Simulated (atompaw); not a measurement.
Pseudopotential generation for Hf

- system: hafnium (Hf, Z = 72), core [Xe] 4f14, reference valence 5d2 6s2 6p0, valence charge 4.
- method: PAW (atompaw) potential, PBE, scalar-relativistic, made with atompaw 4.2.0.5

**Input**
```
Hf 72
GGA-PBE scalarrelativistic loggrid 2001 logderivrange -2 5 176
6 6 5 4 0 0
6 1 0
5 2 2
0 0 0
c
c
c
c
c
v
c
c
c
c
v
c
c
v
c
2
3.00 2.20 2.05 1.65
y
3.9
n
y
0.5
n
y
3.15
n
custom polynom2 7 10 vanderbiltortho sinc
3 0 troulliermartins
3.00
3.00
2.75
2.75
2.65
2.65
```

The lines that ask for output files, and the closing END, are left off the end of the input.

Launched with:
```bash
atompaw < Hf.input > Hf.log
```

**The program's output**
```
 Completed calculations for Hf (AE)

 Exchange-correlation type: GGA, Perdew-Burke-Ernzerhof

 Radial integration grid is logarithmic
 r0 =   9.4764859E-05 h =   6.8230699E-03   n =      2001 rmax =   8.0000000E+01

 Scalar relativistic calculation

 AEatom converged in  46 iterations
   nz     =  72.00
   delta  =       9.751449043287E-16

 All Electron Orbital energies:
  n  l      occupancy      energy
  1  0      2.0000000E+00 -4.7986116E+03
  2  0      2.0000000E+00 -8.2064564E+02
  3  0      2.0000000E+00 -1.8698695E+02
  4  0      2.0000000E+00 -3.7671685E+01
  5  0      2.0000000E+00 -4.9255972E+00
  6  0      2.0000000E+00 -3.7546368E-01
  2  1      6.0000000E+00 -7.2051572E+02
  3  1      6.0000000E+00 -1.5707857E+02
  4  1      6.0000000E+00 -2.7861738E+01
  5  1      6.0000000E+00 -2.6146407E+00
  6  1      0.0000000E+00 -1.0261138E-01
  3  2      1.0000000E+01 -1.2170310E+02
  4  2      1.0000000E+01 -1.5190003E+01
  5  2      2.0000000E+00 -1.9763436E-01
  4  3      1.4000000E+01 -1.2373206E+00

 Total energy
   Total                    :   -30156.43418632340035

 ---
 Completed calculations for Hf (SC)

 Exchange-correlation type: GGA, Perdew-Burke-Ernzerhof

 Radial integration grid is logarithmic
 r0 =   9.4764859E-05 h =   6.8230699E-03   n =      2001 rmax =   8.0000000E+01

 Scalar relativistic calculation

 SCatom converged in   3 iterations
   nz     =  72.00
   delta  =       2.811980313178E-17

 Valence Electron Orbital energies:
  n  l      occupancy      energy
   6  0      2.0000000E+00 -3.7546368E-01
   6  1      0.0000000E+00 -1.0261137E-01
   5  2      2.0000000E+00 -1.9763436E-01

 Total energy
   Total                    :   -30156.43418632408066
   Valence                  :     -617.89123530492782

 PAW parameters:
       lmax =            2
         rc =    3.0044654809515108
        irc =         1520
   rc_shape =    2.2101274777458118
    rc_vloc =    2.0503142737499269
    rc_core =    1.6594181567710451
   Vloc: Norm-conserving Troullier-Martins with l= 3;e=   0.0000E+00
   Projector type: improved polynomial pseudization + Vanderbilt ortho.
   Sinc^2 compensation charge shape zeroed at   2.2101E+00

 Number of basis functions     6
 No.   n  nodes  l      Energy         Cp coeff         Occ
  1    6    5    0   -0.3754637E+00  0.2490091E+01  0.2000000E+01
  2  999    6    0    0.3900000E+01  0.4669299E+00  0.0000000E+00
  3    6    4    1   -0.1026114E+00  0.1109133E+04  0.0000000E+00
  4  999    5    1    0.5000000E+00  0.1005470E+03  0.0000000E+00
  5    5    2    2   -0.1976344E+00  0.1948815E+02  0.2000000E+01
  6  999    3    2    0.3150000E+01 -0.4795060E+01  0.0000000E+00

 Eigenvalues of overlap operator (in the basis of projectors):
    1        1.29317428E+00
    2        1.58110153E+00
    3        2.81417555E+00
    4        2.10389035E+01
    5        1.81732817E+05
    6        5.50608174E+05

 Orbital leakage outside PAW augmentation regions
   orb  is_core?  %out_of_sphere
   1 0    T           0.00
   2 0    T           0.00
   3 0    T           0.00
   4 0    T           0.00
   5 0    T           0.05
   6 0    F          59.90
   2 1    T          -0.00
   3 1    T          -0.00
   4 1    T           0.00
   5 1    T           0.53
   6 1    F          88.26
   3 2    T           0.00
   4 2    T           0.00
   5 2    F          27.44
   4 3    T           0.06

 Summary of PAW energies
   Total valence energy     :   -617.89123794991883
   Smooth energy            :     -5.47713232015097
   One center               :   -612.41410562976785
   Smooth kinetic           :      2.15375254425365
   Vloc energy              :      0.03889100104459
   Smooth exch-corr         :    -15.11114758781705
   One-center xc            :   -600.03447912802369
```

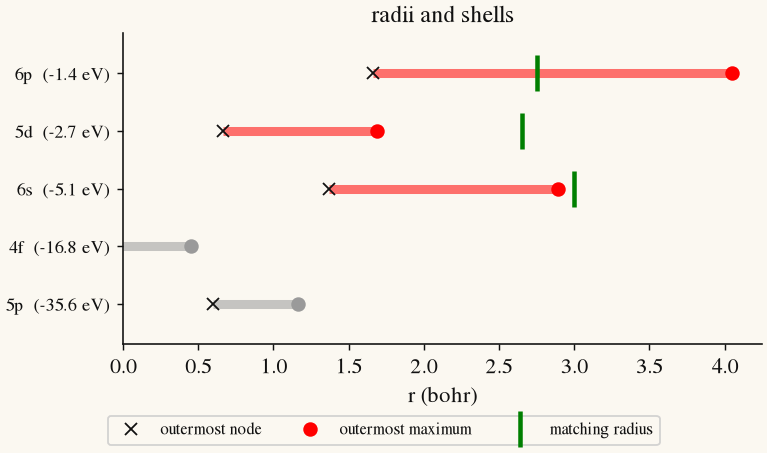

**Figure 1.** Outer shells of the all-electron reference atom: each bar runs from the outermost node (or the nucleus) to the outermost maximum of u(r); the tick is the radius chosen for the pseudo-wave. Shells without a tick have no pseudo-wave of their own. Levels, nodes and maxima are from ld1.x, scalar-relativistic.

- Radii against the shells: 6s: 3.00 bohr, outside the maximum; 5d: 2.65 bohr, outside the maximum; 6p: 2.75 bohr, between node and maximum.

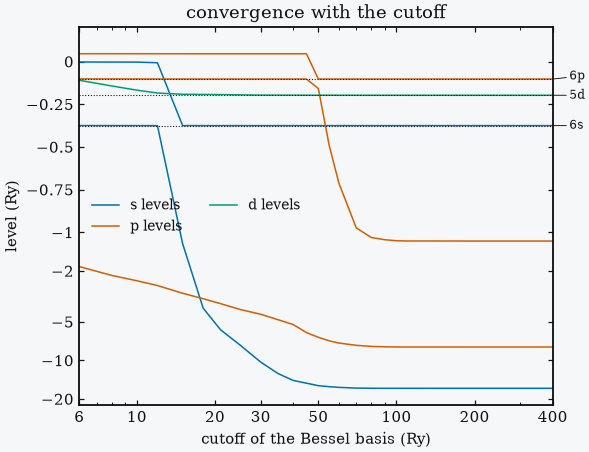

**Figure 2.** The pseudo-atom Hamiltonian at the reference potential is diagonalised in spherical Bessel functions (20 bohr box) up to the cutoff. Curves: the lowest levels of each channel that holds a bound state. Dotted lines: the all-electron valence levels.

- Ghost states: below the valence levels: s at -225.0 eV, p at -107.1 eV, p at -15.9 eV. A ghost is a state of the pseudo-atom that lies below a valence level of its channel, or is bound in a channel without one, and matches no all-electron valence level; bound levels above the valence ones can be real empty states. In Ry: s -16.54, p -7.87, p -1.17.
- All-electron valence levels: 6s: -0.38 Ry; 6p: -0.10 Ry; 5d: -0.20 Ry.
- Onset of the ghost: the lowest s curve lies clearly below the lowest valence level of its channel from about 15 Ry on and ends at -16.54 Ry.

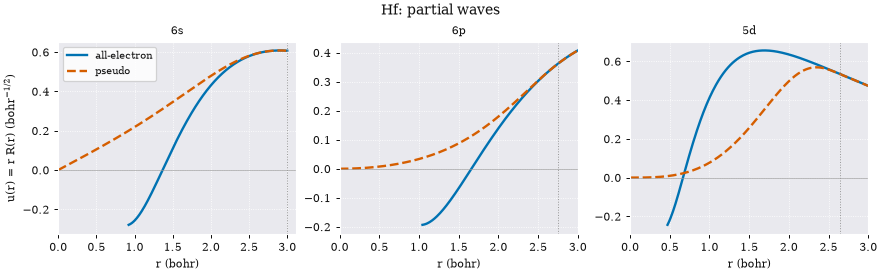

**Figure 3.** All-electron valence functions (solid) with their pseudo partners (dashed). Dotted lines mark the matching radii. The innermost oscillations of some all-electron curves aren't drawn. Pseudo-waves: 6s has no node; 6p has no node; 5d has no node.

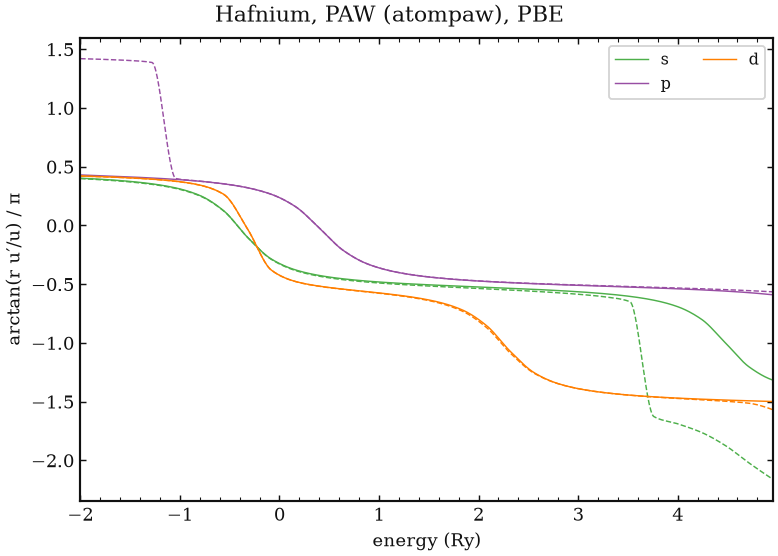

**Figure 4.** Unwrapped phase arctan(r u′/u) in units of π against energy, all-electron (solid) and pseudo (dashed); the pseudo phase is matched to the all-electron one at the reference energy. Here u = r R(r). A near-vertical step is a level narrower than the spacing of the points behind the curves.

- Range over which the phases agree within 0.05 rad: s: up to about 2.4 Ry; p: between about -1.1 and 4.7 Ry; d: up to about 2.0 Ry.
- Ghost states: Going away from the reference energies, the phases part by more than π/2 in: s at about 3.6 Ry (above its reference energy, pseudo phase lower); p at about -1.2 Ry (below its reference energy, pseudo phase higher, at the flagged ghost). Such a step is either a state that only one of the two atoms has or an ordinary level shifted in energy. The separate test gives: ghost states below the valence levels: s at -225.0 eV, p at -107.1 eV, p at -15.9 eV. The other bound ghosts lie below the range of the plot.
- First channel to depart above its reference energy: the d channel: its phase error passes 0.05 rad 2.2 Ry above its reference energy, against 2.8 Ry for s.

**Summary**

- outcome: generated, with a ghost state
- cutoffs needed: 18 Ry and 45 Ry (the cutoffs, on a coarse ladder, from which the occupation-weighted sum of valence levels, in a spherical-Bessel basis at the reference potential, stays within 10 and 1 mRy of its value at 400 Ry); ghost states and empty shells don't enter this sum
- ghost test: ghost states below the valence levels: s at -225.0 eV, p at -107.1 eV, p at -15.9 eV (spherical-Bessel basis up to 400 Ry, 20 bohr box)
- lowest eigenvalue of the overlap operator S in a Bessel basis (separate test): 0.6 (s channel)
- overlap eigenvalues printed by atompaw (projector basis): 1.29, 1.58, 2.81, 21, 1.82e+05, 5.51e+05
- share of each valence orbital outside the PAW sphere: 6s 60 %, 6p 88 %, 5d 27 %
- range over which the phases arctan(r u′/u) at the test radius agree within 0.05 rad (a looser test near the poles than one of phase shifts): s: up to about 2.4 Ry; p: between about -1.1 and 4.7 Ry; d: up to about 2.0 Ry
- valence energy, all-electron and PAW: −617.8912 and −617.8912 Ry
- hardware: 1 CPU thread, shared host
- wall time: 22 s

**Notes**

The potential has a bound ghost state, so it can't be used as it stands. The largest overlap eigenvalue is huge, which shows projectors of very large norm; these can arise where the partial waves of a channel are much alike inside the sphere.
